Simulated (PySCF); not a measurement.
# Run report: C3H11NSi, geometry relaxation

System: C3H11NSi.
Method: PBE0-D3(BJ)/def2-SVP geometry optimisation, gas phase (PySCF 2.14.0).

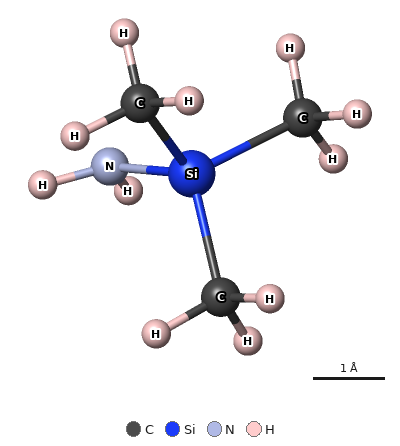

Fig. 1: The starting structure (ball-and-stick view, seen at a tilt). Bond lengths as drawn: C–H 1.05 to 1.12 Å, C–Si 1.90 to 1.94 Å, H–N 1.01 Å and N–Si 1.74 Å.

### The input
```
{"job": {"xc": "PBE0", "basis": "def2-SVP", "d3": "d3bj", "grid": 2, "kind": "geom", "shake": 0.01}, "charge": 0, "multiplicity": 1}
C      0.075904     1.184238     1.407084
Si    -0.116903     0.024072    -0.096923
C     -0.446790    -1.740142     0.529807
C      1.502404     0.126031    -1.153496
N     -1.425909     0.389529    -1.178131
H     -0.839159     1.191075     2.022620
H      0.907661     0.943165     2.034585
H      0.216356     2.243414     1.077481
H      0.398863    -2.087214     1.164087
H     -0.555306    -2.433495    -0.276388
H     -1.331428    -1.789854     1.158236
H      1.411885    -0.536436    -2.000958
H      1.609479     1.139548    -1.531704
H      2.327762    -0.159764    -0.569057
H     -2.371940     0.247990    -0.845854
H     -1.374330     1.246526    -1.719246
```

The first line tells a small driver script what to run in PySCF; the rest is the geometry in Å.

Launched with:
```bash
OMP_NUM_THREADS=1 python <driver script> task.json out
```

### Output
```
step   0  E = -464.69578106  max force = 0.049425
step   1  E = -464.70070591  max force = 0.006822
step   2  E = -464.70133310  max force = 0.002545
step   3  E = -464.70159824  max force = 0.000992
step   4  E = -464.70163605  max force = 0.000636
step   5  E = -464.70168064  max force = 0.000510
step   6  E = -464.70171879  max force = 0.000879
step   7  E = -464.70177098  max force = 0.001020
step   8  E = -464.70179689  max force = 0.000666
step   9  E = -464.70180475  max force = 0.000185
optimisation converged
```

### Trajectory as extended XYZ (Å, eV, eV/Å), 10 frames, from step=0 to step=9
```
16
Properties=species:S:1:pos:R:3:forces:R:3 step=0 energy=-12645.01628
C     0.0759    1.1842    1.4071   -1.0506   0.7835  -1.1000
Si   -0.1169    0.0241   -0.0969    0.8360  -0.3126  -0.0183
C    -0.4468   -1.7401    0.5298    1.0475   0.9407   0.7969
C     1.5024    0.1260   -1.1535   -2.5415   0.3203   0.2035
N    -1.4259    0.3895   -1.1781    0.0079   0.1691  -0.0509
H    -0.8392    1.1911    2.0226    0.0244  -0.1197   0.0361
H     0.9077    0.9432    2.0346    0.8991  -0.3992   0.6604
H     0.2164    2.2434    1.0775   -0.0126  -0.4702   0.0378
H     0.3989   -2.0872    1.1641   -0.2111   0.1219  -0.2051
H    -0.5553   -2.4335   -0.2764   -0.1526  -0.7040  -0.9151
H    -1.3314   -1.7898    1.1582   -0.5076   0.0314   0.2478
H     1.4119   -0.5364   -2.0010   -0.0304  -0.4863  -0.5794
H     1.6095    1.1396   -1.5317    0.2518   0.4600  -0.0857
H     2.3278   -0.1598   -0.5691    1.6063  -0.3505   0.9778
H    -2.3719    0.2480   -0.8458   -0.1163   0.0065   0.0085
H    -1.3743    1.2465   -1.7192   -0.0504   0.0091  -0.0143
16
Properties=species:S:1:pos:R:3:forces:R:3 step=1 energy=-12645.15029
C     0.3056    1.4996    0.9745    0.0217  -0.3508   0.3264
Si   -0.1208    0.0012   -0.0972   -0.0191   0.2012   0.0714
C    -0.4814   -1.4855    0.9945   -0.2226  -0.0725  -0.2567
C     1.3300   -0.3520   -1.2311    0.1037   0.1675  -0.0385
N    -1.5197    0.2930   -1.0981   -0.0620  -0.1187  -0.0021
H    -0.5260    1.6939    1.6719    0.0019   0.0430   0.0068
H     1.2048    1.3099    1.5879   -0.0339   0.0386  -0.0476
H     0.4775    2.4167    0.4011    0.0321   0.1244  -0.1899
H     0.3628   -1.7285    1.6515    0.1426   0.0105   0.0423
H    -0.6565   -2.3490    0.3296   -0.0049  -0.0314   0.1209
H    -1.3731   -1.3671    1.6322    0.0204   0.0742  -0.0517
H     1.1136   -1.1156   -1.9935   -0.0708  -0.0070   0.0589
H     1.6057    0.5812   -1.7534    0.0467  -0.0872  -0.0354
H     2.2105   -0.6747   -0.6536    0.0277   0.0060  -0.0027
H    -2.4434    0.2082   -0.6868    0.0253   0.0201   0.0186
H    -1.4988    1.0917   -1.7238   -0.0089  -0.0180  -0.0206
16
Properties=species:S:1:pos:R:3:forces:R:3 step=2 energy=-12645.16736
C     0.3097    1.4904    0.9889   -0.0189  -0.0725   0.1309
Si   -0.1199    0.0081   -0.0985    0.0171   0.0845  -0.0080
C    -0.4903   -1.4805    0.9820   -0.0277  -0.1071  -0.1109
C     1.3386   -0.3394   -1.2317    0.0305   0.1268   0.0098
N    -1.5249    0.2814   -1.0973    0.0167  -0.0409  -0.0176
H    -0.5183    1.6955    1.6880    0.0148   0.0349  -0.0105
H     1.2116    1.3020    1.5955    0.0002   0.0104  -0.0293
H     0.4846    2.4055    0.4005    0.0001  -0.0278  -0.0288
H     0.3592   -1.7160    1.6421    0.0019   0.0197   0.0029
H    -0.6708   -2.3565    0.3374   -0.0053  -0.0139   0.0569
H    -1.3806   -1.3414    1.6153    0.0062   0.0502   0.0054
H     1.1078   -1.1112   -1.9807   -0.0367  -0.0298   0.0250
H     1.6232    0.5801   -1.7705    0.0145  -0.0346  -0.0309
H     2.2207   -0.6624   -0.6558   -0.0043  -0.0037   0.0035
H    -2.4439    0.1946   -0.6771    0.0056   0.0158   0.0265
H    -1.5154    1.0728   -1.7325   -0.0146  -0.0120  -0.0246
16
Properties=species:S:1:pos:R:3:forces:R:3 step=3 energy=-12645.17457
C     0.3125    1.4811    1.0051   -0.0443   0.0246   0.0118
Si   -0.1180    0.0147   -0.1009    0.0022  -0.0265  -0.0107
C    -0.4969   -1.4802    0.9699    0.0510  -0.0409  -0.0230
C     1.3434   -0.3230   -1.2329    0.0039   0.0413   0.0004
N    -1.5249    0.2718   -1.1013    0.0258   0.0205  -0.0160
H    -0.5093    1.7017    1.7060    0.0091   0.0087  -0.0045
H     1.2193    1.2912    1.6016    0.0148  -0.0125  -0.0025
H     0.4915    2.3891    0.4053    0.0021  -0.0141   0.0148
H     0.3520   -1.7074    1.6348   -0.0271   0.0071   0.0118
H    -0.6863   -2.3693    0.3485   -0.0099   0.0067  -0.0054
H    -1.3835   -1.3146    1.6022   -0.0009   0.0140   0.0243
H     1.0981   -1.1092   -1.9626    0.0067  -0.0219   0.0070
H     1.6330    0.5807   -1.7937   -0.0142  -0.0033  -0.0134
H     2.2257   -0.6438   -0.6561   -0.0085  -0.0048   0.0018
H    -2.4387    0.1889   -0.6687   -0.0062   0.0159   0.0144
H    -1.5271    1.0513   -1.7515   -0.0045  -0.0147  -0.0107
16
Properties=species:S:1:pos:R:3:forces:R:3 step=4 energy=-12645.17560
C     0.3112    1.4785    1.0095   -0.0218   0.0220  -0.0105
Si   -0.1178    0.0151   -0.1018    0.0006  -0.0231  -0.0061
C    -0.4967   -1.4811    0.9684    0.0327  -0.0104  -0.0023
C     1.3434   -0.3197   -1.2345   -0.0029   0.0116  -0.0004
N    -1.5235    0.2719   -1.1038    0.0053   0.0097   0.0009
H    -0.5087    1.7024    1.7110    0.0029  -0.0013   0.0000
H     1.2192    1.2849    1.6033    0.0064  -0.0087   0.0028
H     0.4929    2.3859    0.4098    0.0033  -0.0068   0.0143
H     0.3504   -1.7075    1.6356   -0.0148   0.0017   0.0036
H    -0.6908   -2.3717    0.3510   -0.0085   0.0062  -0.0084
H    -1.3811   -1.3080    1.6025   -0.0001   0.0019   0.0109
H     1.0982   -1.1137   -1.9563    0.0099  -0.0119   0.0052
H     1.6290    0.5795   -1.8042   -0.0138   0.0002  -0.0073
H     2.2269   -0.6357   -0.6570   -0.0013   0.0032   0.0010
H    -2.4363    0.1970   -0.6669   -0.0031   0.0159   0.0049
H    -1.5254    1.0453   -1.7610    0.0053  -0.0102  -0.0086
16
Properties=species:S:1:pos:R:3:forces:R:3 step=5 energy=-12645.17682
C     0.3091    1.4743    1.0149    0.0172   0.0021  -0.0218
Si   -0.1179    0.0143   -0.1028    0.0008   0.0010   0.0003
C    -0.4959   -1.4822    0.9678   -0.0087   0.0237   0.0196
C     1.3420   -0.3169   -1.2372   -0.0077  -0.0262  -0.0004
N    -1.5215    0.2734   -1.1071   -0.0239  -0.0124   0.0226
H    -0.5089    1.7007    1.7174   -0.0055  -0.0102   0.0045
H     1.2174    1.2732    1.6065   -0.0075   0.0004   0.0081
H     0.4963    2.3825    0.4188    0.0028   0.0050   0.0046
H     0.3492   -1.7099    1.6365    0.0088  -0.0071  -0.0090
H    -0.6993   -2.3727    0.3536   -0.0030   0.0013  -0.0055
H    -1.3762   -1.2997    1.6060   -0.0003  -0.0109  -0.0089
H     1.1017   -1.1258   -1.9445    0.0083   0.0019   0.0021
H     1.6150    0.5758   -1.8228   -0.0073   0.0030  -0.0013
H     2.2299   -0.6182   -0.6588    0.0079   0.0166  -0.0005
H    -2.4332    0.2197   -0.6643    0.0010   0.0146  -0.0072
H    -1.5166    1.0344   -1.7784    0.0169  -0.0026  -0.0072
16
Properties=species:S:1:pos:R:3:forces:R:3 step=6 energy=-12645.17785
C     0.3084    1.4704    1.0192    0.0400  -0.0158  -0.0176
Si   -0.1186    0.0132   -0.1030    0.0023   0.0194   0.0041
C    -0.4962   -1.4829    0.9684   -0.0364   0.0390   0.0284
C     1.3395   -0.3159   -1.2396   -0.0096  -0.0452   0.0000
N    -1.5202    0.2754   -1.1091   -0.0366  -0.0231   0.0314
H    -0.5092    1.6969    1.7219   -0.0100  -0.0113   0.0047
H     1.2151    1.2619    1.6113   -0.0149   0.0067   0.0094
H     0.5015    2.3802    0.4283    0.0005   0.0108  -0.0044
H     0.3490   -1.7145    1.6353    0.0223  -0.0122  -0.0157
H    -0.7093   -2.3715    0.3550    0.0029  -0.0030  -0.0023
H    -1.3722   -1.2942    1.6114    0.0001  -0.0157  -0.0189
H     1.1076   -1.1408   -1.9313    0.0047   0.0097  -0.0002
H     1.5958    0.5703   -1.8420   -0.0009   0.0042   0.0015
H     2.2341   -0.5962   -0.6610    0.0115   0.0234  -0.0014
H    -2.4314    0.2493   -0.6624    0.0033   0.0117  -0.0130
H    -1.5031    1.0214   -1.7967    0.0207   0.0014  -0.0060
16
Properties=species:S:1:pos:R:3:forces:R:3 step=7 energy=-12645.17927
C     0.3099    1.4643    1.0253    0.0490  -0.0311  -0.0017
Si   -0.1203    0.0114   -0.1017    0.0039   0.0309   0.0078
C    -0.4986   -1.4835    0.9706   -0.0524   0.0392   0.0272
C     1.3342   -0.3165   -1.2427   -0.0078  -0.0489  -0.0001
N    -1.5189    0.2792   -1.1104   -0.0356  -0.0216   0.0290
H    -0.5093    1.6899    1.7266   -0.0113  -0.0055   0.0010
H     1.2116    1.2452    1.6216   -0.0169   0.0111   0.0066
H     0.5122    2.3771    0.4426   -0.0032   0.0121  -0.0132
H     0.3496   -1.7249    1.6299    0.0271  -0.0135  -0.0174
H    -0.7270   -2.3674    0.3559    0.0093  -0.0066   0.0007
H    -1.3674   -1.2888    1.6217    0.0012  -0.0144  -0.0208
H     1.1189   -1.1668   -1.9085   -0.0006   0.0131  -0.0023
H     1.5604    0.5587   -1.8727    0.0061   0.0042   0.0030
H     2.2414   -0.5564   -0.6656    0.0104   0.0226  -0.0022
H    -2.4289    0.3042   -0.6610    0.0039   0.0051  -0.0141
H    -1.4768    0.9974   -1.8259    0.0169   0.0034  -0.0035
16
Properties=species:S:1:pos:R:3:forces:R:3 step=8 energy=-12645.17998
C     0.3128    1.4614    1.0283    0.0298  -0.0242   0.0095
Si   -0.1216    0.0107   -0.0994    0.0034   0.0197   0.0066
C    -0.5017   -1.4839    0.9725   -0.0343   0.0193   0.0124
C     1.3303   -0.3190   -1.2435   -0.0048  -0.0261  -0.0009
N    -1.5187    0.2825   -1.1092   -0.0166  -0.0086   0.0142
H    -0.5092    1.6870    1.7267   -0.0067   0.0014  -0.0030
H     1.2100    1.2385    1.6299   -0.0095   0.0082   0.0022
H     0.5200    2.3751    0.4486   -0.0037   0.0058  -0.0116
H     0.3507   -1.7335    1.6237    0.0155  -0.0072  -0.0099
H    -0.7375   -2.3637    0.3544    0.0082  -0.0045   0.0006
H    -1.3665   -1.2897    1.6285    0.0016  -0.0072  -0.0105
H     1.1254   -1.1827   -1.8950   -0.0024   0.0075  -0.0015
H     1.5384    0.5500   -1.8885    0.0059   0.0019   0.0018
H     2.2454   -0.5324   -0.6686    0.0048   0.0112  -0.0011
H    -2.4280    0.3400   -0.6616    0.0017   0.0010  -0.0074
H    -1.4587    0.9828   -1.8412    0.0072   0.0018  -0.0014
16
Properties=species:S:1:pos:R:3:forces:R:3 step=9 energy=-12645.18019
C     0.3153    1.4613    1.0287    0.0077  -0.0088   0.0095
Si   -0.1222    0.0108   -0.0973    0.0009   0.0034   0.0031
C    -0.5040   -1.4843    0.9731   -0.0086   0.0013  -0.0008
C     1.3285   -0.3216   -1.2425   -0.0020  -0.0026  -0.0013
N    -1.5189    0.2848   -1.1073   -0.0002   0.0013   0.0021
H    -0.5090    1.6888    1.7240   -0.0018   0.0039  -0.0038
H     1.2100    1.2399    1.6340   -0.0019   0.0031   0.0002
H     0.5234    2.3739    0.4472   -0.0014  -0.0003  -0.0053
H     0.3512   -1.7376    1.6195    0.0025  -0.0006  -0.0015
H    -0.7397   -2.3621    0.3519    0.0031  -0.0006  -0.0004
H    -1.3679   -1.2936    1.6306    0.0010  -0.0014  -0.0005
H     1.1257   -1.1873   -1.8917   -0.0015   0.0008  -0.0001
H     1.5331    0.5464   -1.8903    0.0022  -0.0002   0.0001
H     2.2460   -0.5279   -0.6688    0.0003   0.0007   0.0002
H    -2.4285    0.3513   -0.6620   -0.0002   0.0001  -0.0009
H    -1.4520    0.9803   -1.8433    0.0002   0.0000  -0.0006
```

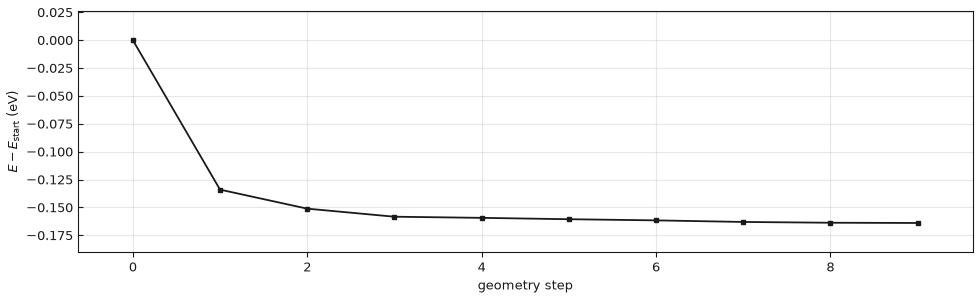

Fig. 2: Progress of the relaxation, step by step (steps are counted from 0).

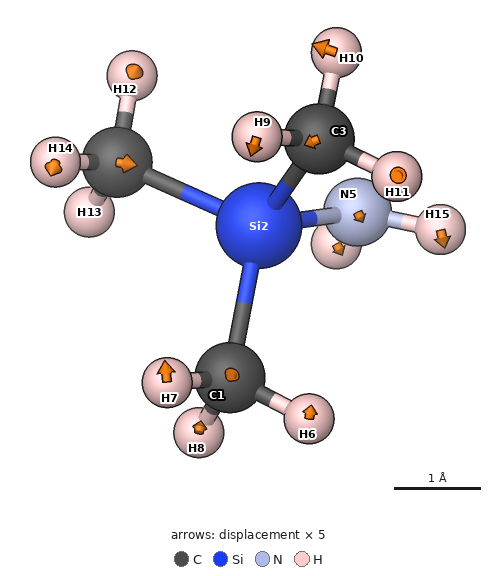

Fig. 3: The starting structure with the displacements as orange arrows, magnified 5 times (ball-and-stick view, seen at a tilt). The two geometries are laid on each other by the best rigid fit. The largest move after the best rigid fit is that of H10, 0.064 Å. Largest moves by element: H 0.064 Å, C 0.054 Å, N 0.029 Å, Si 0.008 Å. Among the contacts that change: Si2–C4 1.936 → 1.878 Å, C4–H14 1.051 → 1.102 Å, C1–H7 1.069 → 1.103 Å, Si2–C3 1.901 → 1.878 Å. Among the angles that change: H13–C4–H14 111.7° → 107.4°, Si2–C1–H7 113.8° → 111.2°, H6–C1–H8 105.2° → 107.7°. Over 9 geometry steps the energy falls by 0.164 eV. The largest force component goes from 2.5 to 0.0095 eV/Å. (Atoms are counted from 1 in the order of the input.)

### Results in brief

- outcome: converged
- total energy: −464.701805 hartree
- dipole moment: 0.91 D
- point group: Cs
- hardware: 1 CPU thread, shared host
- wall time: 71 s
- peak memory: 0.71 GiB

Hardware: one thread of Arm Neoverse V2. The machine was shared with other jobs.
